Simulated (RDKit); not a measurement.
## Single-point calculation, with input and output: C2H9NSi2

System: C2H9NSi2, SMILES CC1[SiH2]N[SiH2]1.
Method: UFF (RDKit 2026.09.1).

The geometry comes from this level: GFN2-xTB.

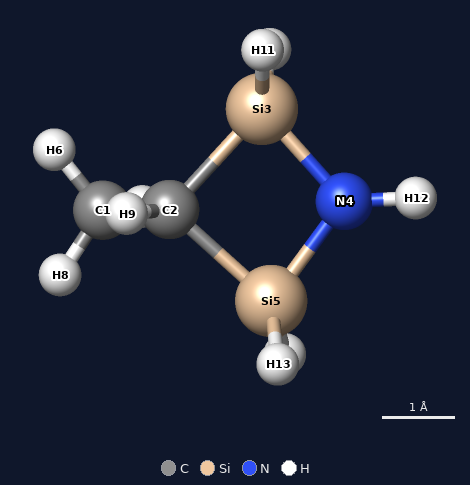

*The structure (ball-and-stick view, seen at a tilt; atoms are numbered from 1 in the order of the input).*

Bond lengths as drawn: C–C 1.52 Å, C–H 1.09 Å, C–Si 1.92 Å, H–N 1.01 Å, H–Si 1.46 Å and N–Si 1.74 Å.

**Input (ff.py)**
```python
import json
import numpy as np
from rdkit import Chem
from rdkit.Chem import AllChem

mol = Chem.MolFromMolFile("mol.sdf", removeHs=False)
symbols = [a.GetSymbol() for a in mol.GetAtoms()]
start = mol.GetConformer().GetPositions().copy()

ff = AllChem.UFFGetMoleculeForceField(mol)
e = ff.CalcEnergy()
g = np.array(ff.CalcGrad()).reshape(-1, 3)
print(f"UFF energy {e:.5f} kcal/mol, gradient norm {np.linalg.norm(g):.4f} kcal/mol/angstrom")
json.dump(dict(symbols=symbols, start=start.tolist(), energy=e, gradient=g.tolist()), open("results.json", "w"))
```

**File mol.sdf**
```

     RDKit          3D

 14 14  0  0  0  0  0  0  0  0999 V2000
   -1.3847    1.1236    0.4634 C   0  0  0  0  0  0  0  0  0  0  0  0
   -0.3067    0.0695    0.6687 C   0  0  0  0  0  0  0  0  0  0  0  0
    1.4700    0.5081    0.0860 Si  0  0  0  0  0  4  0  0  0  0  0  0
    1.3125   -0.9190   -0.9006 N   0  0  0  0  0  0  0  0  0  0  0  0
   -0.3095   -1.4331   -0.5277 Si  0  0  0  0  0  4  0  0  0  0  0  0
   -1.2087    1.9906    1.1000 H   0  0  0  0  0  0  0  0  0  0  0  0
   -1.4022    1.4635   -0.5699 H   0  0  0  0  0  0  0  0  0  0  0  0
   -2.3707    0.7252    0.7038 H   0  0  0  0  0  0  0  0  0  0  0  0
   -0.3320   -0.2387    1.7154 H   0  0  0  0  0  0  0  0  0  0  0  0
    1.6040    1.7408   -0.6929 H   0  0  0  0  0  0  0  0  0  0  0  0
    2.5417    0.4093    1.0793 H   0  0  0  0  0  0  0  0  0  0  0  0
    1.9785   -1.3298   -1.5329 H   0  0  0  0  0  0  0  0  0  0  0  0
   -0.3693   -2.7660    0.0759 H   0  0  0  0  0  0  0  0  0  0  0  0
   -1.2231   -1.3439   -1.6685 H   0  0  0  0  0  0  0  0  0  0  0  0
  2  1  1  0
  3  2  1  0
  4  3  1  0
  5  4  1  0
  5  2  1  0
  6  1  1  0
  7  1  1  0
  8  1  1  0
  9  2  1  0
 10  3  1  0
 11  3  1  0
 12  4  1  0
 13  5  1  0
 14  5  1  0
M  END
$$$$
```

Launch command:
```bash
python ff.py
```

**Log**
```
UFF energy 72.40048 kcal/mol, gradient norm 94.0152 kcal/mol/angstrom
```

**Key numbers**

- outcome: converged
- total energy: 0.115378 hartree
- largest force: 2.117 eV/Å
- hardware: 1 thread of AMD EPYC (Zen 2), 12 GiB of memory available, shared host
- peak memory: 0.074 GiB

The RDKit run behind this (14 atoms in its input) took 0.18 s of wall time on one thread of AMD EPYC 7R32 (Zen 2). The machine was shared, so the time is rough.
